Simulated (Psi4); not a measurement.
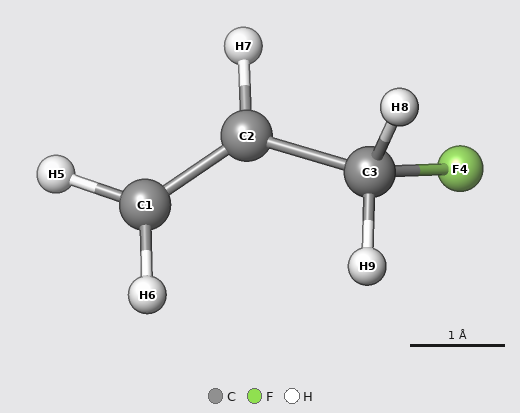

The structure (ball-and-stick view, seen at a tilt; atoms are numbered from 1 in the order of the input).

Single-point calculation of C3H5F

System: C3H5F, SMILES C=CCF.
Method: MP2/def2-TZVPP, RHF (Psi4 1.11).

The geometry comes from this level: PBE0-D4/def2-TZVP.

### The input (input.dat)
```
memory 1600 mb

molecule geom {
  0 1
  C     -0.578000     1.122500    -0.608000
  C      0.352500     0.215400    -0.353400
  C      0.200500    -0.852800     0.668500
  F      0.430500    -2.098200     0.102300
  H     -0.422500     1.909200    -1.336700
  H     -1.531700     1.114000    -0.089100
  H      1.299800     0.230700    -0.886500
  H      0.929800    -0.730800     1.477200
  H     -0.806800    -0.852300     1.094700
  symmetry c1
}

set basis def2-TZVPP
set scf_type df
set num_frozen_docc 4
set guess core

energy_value = energy('mp2')
print_variables()
```

Machine: 1 thread of Intel Xeon (Granite Rapids), 16 GiB of memory available, shared host.

Launched with:
```bash
psi4 -i input.dat -o output.dat -n 1
```

### The program's output
```
Psi4 1.11 release

   => Loading Basis Set <=

    Name: DEF2-TZVPP
    Role: ORBITAL
    Keyword: BASIS

         ---------------------------------------------------------
                                   SCF
                              RHF Reference
                        1 Threads,   1525 MiB Core
         ---------------------------------------------------------

  ==> Geometry <==

    Molecular point group: c1
    Full point group: C1

    Geometry (in Angstrom), charge = 0, multiplicity = 1:

       Center              X                  Y                   Z               Mass
    ------------   -----------------  -----------------  -----------------  -----------------
         C           -0.700311070166     1.661452491142    -0.586186444135    12.000000000000
         C            0.230188929834     0.754352491142    -0.331586444135    12.000000000000
         C            0.078188929834    -0.313847508858     0.690313555865    12.000000000000
         F            0.308188929834    -1.559247508858     0.124113555865    18.998403162730
         H           -0.544811070166     2.448152491142    -1.314886444135     1.007825032230
         H           -1.654011070166     1.652952491142    -0.067286444135     1.007825032230
         H            1.177488929834     0.769652491142    -0.864686444135     1.007825032230
         H            0.807488929834    -0.191847508858     1.499013555865     1.007825032230
         H           -0.929111070166    -0.313347508858     1.116513555865     1.007825032230

  Running in c1 symmetry.

  Rotational constants: A =      0.94289  B =      0.14308  C =      0.13850 [cm^-1]
  Rotational constants: A =  28267.25217  B =   4289.34224  C =   4152.16178 [MHz]
  Nuclear repulsion =  114.580608246719862

  Charge       = 0
  Multiplicity = 1
  Electrons    = 32
  Nalpha       = 16
  Nbeta        = 16

  ==> Algorithm <==

  SCF Algorithm Type is DF.
  DIIS enabled.
  MOM disabled.
  Fractional occupation disabled.
  Guess Type is CORE.
  Energy threshold   = 1.00e-08
  Density threshold  = 1.00e-08
  Integral threshold = 1.00e-12

  ==> Primary Basis <==

  Basis Set: DEF2-TZVPP
    Blend: DEF2-TZVPP
    Number of shells: 74
    Number of basis functions: 194
    Number of Cartesian functions: 219
    Spherical Harmonics?: true
    Max angular momentum: 3

   => Loading Basis Set <=

    Name: (DEF2-TZVPP AUX)
    Role: JKFIT
    Keyword: DF_BASIS_SCF

  ==> Integral Setup <==

  DFHelper Memory: AOs need 0.116 GiB; user supplied 1.118 GiB.
  SCF_SUBTYPE=INCORE selected. In-core MEM_DF algorithm will be used.
  Using in-core AOs.

  ==> MemDFJK: Density-Fitted J/K Matrices <==

    J tasked:                   Yes
    K tasked:                   Yes
    wK tasked:                   No
    Memory [MiB]:              1144
    Algorithm:                 Core
    Schwarz Cutoff:           1E-12
    Mask sparsity (%):       2.9280
    Fitting Condition:        1E-10

   => Auxiliary Basis Set <=

  Basis Set: (DEF2-TZVPP AUX)
    Blend: DEF2-UNIVERSAL-JKFIT
    Number of shells: 130
    Number of basis functions: 392
    Number of Cartesian functions: 460
    Spherical Harmonics?: true
    Max angular momentum: 4

  Minimum eigenvalue in the overlap matrix is 1.3036464066E-04.
  Reciprocal condition number of the overlap matrix is 1.5778048434E-05.
    Using symmetric orthogonalization.

  ==> Pre-Iterations <==

  SCF Guess: Core (One-Electron) Hamiltonian.

   -------------------------------------------------------
    Irrep   Nso     Nmo     Nalpha   Nbeta   Ndocc  Nsocc
   -------------------------------------------------------
     A        194     194      16      16      16       0
   -------------------------------------------------------
    Total     194     194      16      16      16       0
   -------------------------------------------------------

  ==> Iterations <==

                           Total Energy        Delta E     RMS |[F,P]|

   @DF-RHF iter   1:  -171.28532515581685   -1.71285e+02   5.62711e-02 ADIIS/DIIS
   @DF-RHF iter   2:  -131.98534839490151    3.93000e+01   3.82786e-02 ADIIS/DIIS
   @DF-RHF iter   3:  -187.93832355997864   -5.59530e+01   2.55845e-02 ADIIS/DIIS
   @DF-RHF iter   4:  -194.40801348212705   -6.46969e+00   3.14057e-02 ADIIS/DIIS
   @DF-RHF iter   5:  -215.15562820404480   -2.07476e+01   8.27888e-03 ADIIS/DIIS
   @DF-RHF iter   6:  -215.78210571321299   -6.26478e-01   3.56570e-03 ADIIS/DIIS
   @DF-RHF iter   7:  -216.00005979499844   -2.17954e-01   6.97598e-04 ADIIS/DIIS
   @DF-RHF iter   8:  -216.01161604531998   -1.15563e-02   1.37225e-04 ADIIS/DIIS
   @DF-RHF iter   9:  -216.01233313684079   -7.17092e-04   4.09595e-05 DIIS
   @DF-RHF iter  10:  -216.01239540632167   -6.22695e-05   1.45600e-05 DIIS
   @DF-RHF iter  11:  -216.01240536987396   -9.96355e-06   4.86943e-06 DIIS
   @DF-RHF iter  12:  -216.01240651313893   -1.14326e-06   1.60005e-06 DIIS
   @DF-RHF iter  13:  -216.01240663418690   -1.21048e-07   3.71054e-07 DIIS
   @DF-RHF iter  14:  -216.01240664155119   -7.36429e-09   9.83392e-08 DIIS
   @DF-RHF iter  15:  -216.01240664217730   -6.26102e-10   3.15321e-08 DIIS
   @DF-RHF iter  16:  -216.01240664222874   -5.14433e-11   6.29504e-09 DIIS
  Energy and wave function converged.

  ==> Post-Iterations <==

    Orbital Energies [Eh]
    ---------------------

    Doubly Occupied:

       1A    -26.272608     2A    -11.312042     3A    -11.242893
       4A    -11.238865     5A     -1.584974     6A     -1.082944
       7A     -0.940934     8A     -0.789400     9A     -0.706774
      10A     -0.688637    11A     -0.672652    12A     -0.619291
      13A     -0.573091    14A     -0.524147    15A     -0.501056
      16A     -0.386983

    Virtual:

      17A      0.134405    18A      0.159928    19A      0.175895
      20A      0.187076    21A      0.217839    22A      0.230927
      23A      0.248919    24A      0.284662    25A      0.312183
      26A      0.325371    27A      0.359156    28A      0.380387
      29A      0.423108    30A      0.435897    31A      0.453967
      32A      0.489920    33A      0.494945    34A      0.537883
      35A      0.565879    36A      0.586927    37A      0.617079
      38A      0.627264    39A      0.631098    40A      0.657701
      41A      0.715995    42A      0.738616    43A      0.780642
      44A      0.802294    45A      0.829775    46A      0.840333
      47A      0.894585    48A      0.909508    49A      0.936196
      50A      1.033510    51A      1.068250    52A      1.081755
      53A      1.119297    54A      1.154327    55A      1.159301
      56A      1.185495    57A      1.198197    58A      1.234211
      59A      1.245853    60A      1.252068    61A      1.292957
      62A      1.319349    63A      1.364130    64A      1.421867
      65A      1.433871    66A      1.461778    67A      1.488719
      68A      1.506915    69A      1.565845    70A      1.621278
      71A      1.636764    72A      1.643066    73A      1.684879
      74A      1.688416    75A      1.706523    76A      1.755481
      77A      1.788310    78A      1.827998    79A      1.885675
      80A      1.962856    81A      2.003113    82A      2.206911
      83A      2.217590    84A      2.302794    85A      2.319697
      86A      2.379829    87A      2.447020    88A      2.499185
      89A      2.584573    90A      2.641049    91A      2.710487
      92A      2.767833    93A      2.782648    94A      2.852855
      95A      2.917771    96A      2.939259    97A      2.957953
      98A      2.975672    99A      3.019538   100A      3.047692
     101A      3.090518   102A      3.124721   103A      3.148461
     104A      3.158317   105A      3.185100   106A      3.208205
     107A      3.239041   108A      3.266990   109A      3.290835
     110A      3.313421   111A      3.336827   112A      3.392394
     113A      3.421167   114A      3.443621   115A      3.492238
     116A      3.511418   117A      3.545564   118A      3.576110
     119A      3.585728   120A      3.641122   121A      3.662073
     122A      3.698761   123A      3.764469   124A      3.787455
     125A      3.803229   126A      3.856775   127A      3.872613
     128A      3.909487   129A      3.931085   130A      3.978394
     131A      4.011240   132A      4.030061   133A      4.063377
     134A      4.085241   135A      4.112760   136A      4.138981
     137A      4.189492   138A      4.203290   139A      4.224996
     140A      4.260016   141A      4.290346   142A      4.307602
     143A      4.334168   144A      4.365872   145A      4.442965
     146A      4.482601   147A      4.506027   148A      4.526687
     149A      4.565029   150A      4.570609   151A      4.677721
     152A      4.716755   153A      4.723658   154A      4.814420
     155A      4.878864   156A      4.919370   157A      4.960472
     158A      4.971147   159A      5.014948   160A      5.127183
     161A      5.152198   162A      5.183161   163A      5.246908
     164A      5.323592   165A      5.352398   166A      5.425367
     167A      5.507670   168A      5.534783   169A      5.608098
     170A      5.688110   171A      5.699671   172A      5.751941
     173A      5.798297   174A      5.886317   175A      6.003039
     176A      6.020325   177A      6.199201   178A      6.667490
     179A      7.440826   180A      7.446342   181A      7.571009
     182A      7.599652   183A      7.830084   184A      7.854524
     185A      7.915324   186A      9.044237   187A      9.083821
     188A      9.492463   189A      9.518297   190A      9.648333
     191A     23.927518   192A     24.287565   193A     24.717000
     194A     59.000201

    Final Occupation by Irrep:
              A
    DOCC [    16 ]
    NA   [    16 ]
    NB   [    16 ]

  @DF-RHF Final Energy:  -216.01240664222874

   => Energetics <=

    Nuclear Repulsion Energy =            114.5806082467198621
    One-Electron Energy =                -522.9114483300085112
    Two-Electron Energy =                 192.3184334410599092
    Total Energy =                       -216.0124066422287399

Computation Completed

Properties will be evaluated at   0.000000,   0.000000,   0.000000 [a0]

Properties computed using the SCF density matrix

 Multipole Moments:

 ------------------------------------------------------------------------------------
     Multipole            Electronic (a.u.)      Nuclear  (a.u.)        Total (a.u.)
 ------------------------------------------------------------------------------------

 L = 1.  Multiply by 2.5417464519 to convert [e a0] to [Debye]
 Dipole X            :          1.2386124           -1.3622171           -0.1236047
 Dipole Y            :         -4.8074061            5.5635044            0.7560982
 Dipole Z            :          0.0408891            0.2285317            0.2694208
 Magnitude           :                                                    0.8121270

 ------------------------------------------------------------------------------------

	total time  =          1 seconds =       0.02 minutes

  //>>>>>>>>>>>>>>>>>>>>>>>>>>>>>>>>>>>//
  //               DFMP2               //
  //<<<<<<<<<<<<<<<<<<<<<<<<<<<<<<<<<<<//

   => Loading Basis Set <=

    Name: (DEF2-TZVPP AUX)
    Role: RIFIT
    Keyword: DF_BASIS_MP2

	 --------------------------------------------------------
	                          DF-MP2
	      2nd-Order Density-Fitted Moller-Plesset Theory
	              RMP2 Wavefunction,   1 Threads

	 --------------------------------------------------------

   => Auxiliary Basis Set <=

  Basis Set: (DEF2-TZVPP AUX)
    Blend: DEF2-TZVPP-RI
    Number of shells: 138
    Number of basis functions: 454
    Number of Cartesian functions: 555
    Spherical Harmonics?: true
    Max angular momentum: 4

	 --------------------------------------------------------
	                 NBF =   194, NAUX =   454
	 --------------------------------------------------------
	   CLASS    FOCC     OCC    AOCC    AVIR     VIR    FVIR
	   PAIRS       4      16      12     178     178       0
	 --------------------------------------------------------

	-----------------------------------------------------------
	 ==================> DF-MP2 Energies <====================
	-----------------------------------------------------------
	 Reference Energy          =    -216.0124066422287399 [Eh]
	 Singles Energy            =      -0.0000000000000000 [Eh]
	 Same-Spin Energy          =      -0.1757955195840419 [Eh]
	 Opposite-Spin Energy      =      -0.5671410774523543 [Eh]
	 Correlation Energy        =      -0.7429365970363963 [Eh]
	 Total Energy              =    -216.7553432392651303 [Eh]
	-----------------------------------------------------------
	 ================> DF-SCS-MP2 Energies <==================
	-----------------------------------------------------------
	 SCS Same-Spin Scale       =       0.3333333333333333 [-]
	 SCS Opposite-Spin Scale   =       1.2000000000000000 [-]
	 SCS Same-Spin Energy      =      -0.0585985065280140 [Eh]
	 SCS Opposite-Spin Energy  =      -0.6805692929428252 [Eh]
	 SCS Correlation Energy    =      -0.7391677994708392 [Eh]
	 SCS Total Energy          =    -216.7515744416995744 [Eh]
	-----------------------------------------------------------

	total time  =          1 seconds =       0.02 minutes

  Variable Map:
  ----------------------------------------------------------------------------
  "CURRENT CORRELATION ENERGY"           =>      -0.742936597036
  "CURRENT ENERGY"                       =>    -216.755343239265
  "CURRENT REFERENCE ENERGY"             =>    -216.012406642229
  "CUSTOM SCS-MP2 CORRELATION ENERGY"    =>      -0.739167799471
  "CUSTOM SCS-MP2 TOTAL ENERGY"          =>    -216.751574441700
  "DD SOLVATION ENERGY"                  =>       0.000000000000
  "HF KINETIC ENERGY"                    =>     215.840846973297
  "HF POTENTIAL ENERGY"                  =>    -431.853253615526
  "HF TOTAL ENERGY"                      =>    -216.012406642229
  "HF VIRIAL RATIO"                      =>       2.000794843383
  "MP2 CORRELATION ENERGY"               =>      -0.742936597036
  "MP2 DOUBLES ENERGY"                   =>      -0.742936597036
  "MP2 OPPOSITE-SPIN CORRELATION ENERGY" =>      -0.567141077452
  "MP2 SAME-SPIN CORRELATION ENERGY"     =>      -0.175795519584
  "MP2 SINGLES ENERGY"                   =>      -0.000000000000
  "MP2 TOTAL ENERGY"                     =>    -216.755343239265
  "NUCLEAR REPULSION ENERGY"             =>     114.580608246720
  "ONE-ELECTRON ENERGY"                  =>    -522.911448330009
  "PCM POLARIZATION ENERGY"              =>       0.000000000000
  "PE ENERGY"                            =>       0.000000000000
  "SCF ITERATION ENERGY"                 =>    -216.012406642229
  "SCF ITERATIONS"                       =>      16.000000000000
  "SCF TOTAL ENERGY"                     =>    -216.012406642229
  "SCS-MP2 CORRELATION ENERGY"           =>      -0.739167799471
  "SCS-MP2 TOTAL ENERGY"                 =>    -216.751574441700
  "TWO-ELECTRON ENERGY"                  =>     192.318433441060

  Array Variable Map:
  ----------------------------------------------------------------------------
  "CURRENT DIPOLE"                       =>      -0.123604688823 ... 0.269420822105 1 by 3
  "SCF DIPOLE"                           =>      -0.123604688823 ... 0.269420822105 1 by 3
  "SCF TOTAL ENERGIES"                   =>    -171.285325155817 ... -216.012406642229 1 by 16

    Psi4 run time: 0:00:01.82
```

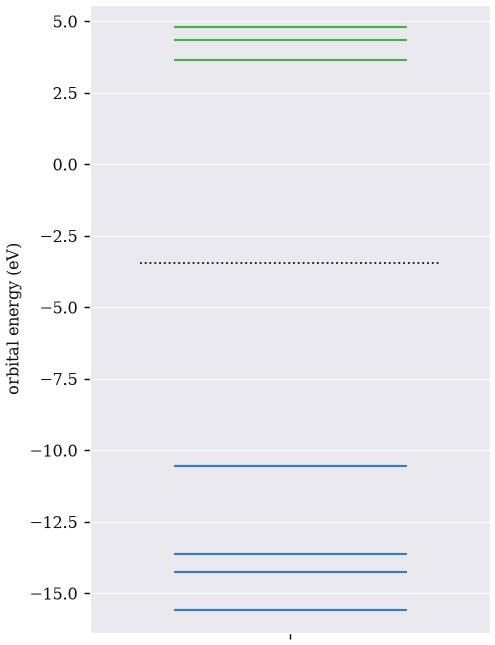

Orbital energies near the frontier (SCF reference); the dotted line parts filled from empty levels, and levels within 0.02 eV of each other stand side by side. Highest filled −10.53 eV, lowest empty 3.66 eV, 14.19 eV apart.

### Results in brief

- outcome: converged
- total energy: −216.755343 hartree
- SCF energy: −216.012407 hartree
- MP2 energy: −216.755343 hartree
- correlation energy: −0.742937 hartree
- basis functions: 194
- HOMO of the SCF reference: −10.53 eV
- LUMO of the SCF reference: 3.66 eV
- wall time: 2.6 s
- peak memory: 0.34 GiB
